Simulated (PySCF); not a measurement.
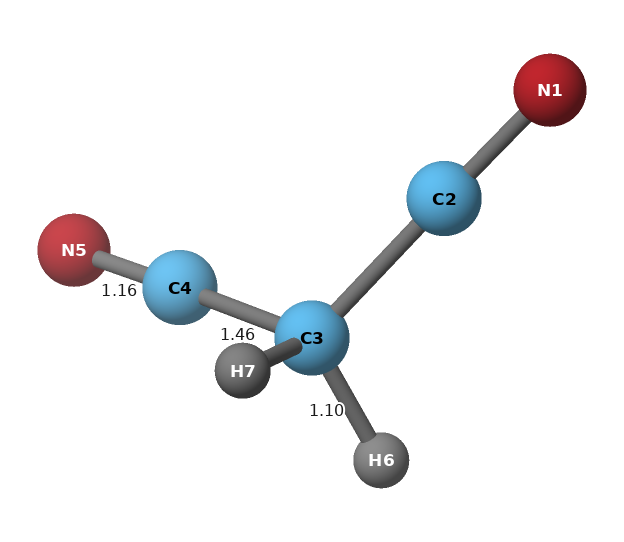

The numbers beside the sticks are distances in Å. Sticks don't show bond order. The geometry was computed by an optimisation with PBE0-D3(BJ)/def2-SVP. No frequency run is at hand to confirm it as a minimum.

Question: Which of the marked bonds are single, double, triple or aromatic?

Answer: C3–C4 single; C3–H6 single; C4–N5 triple.

Question: Give the structure as SMILES.

Answer: N#CCC#N

Cost: the PBE0-D3(BJ)/def2-SVP geometry optimisation behind this (7 atoms in its input) took 6.2 s on one thread (processor not recorded).
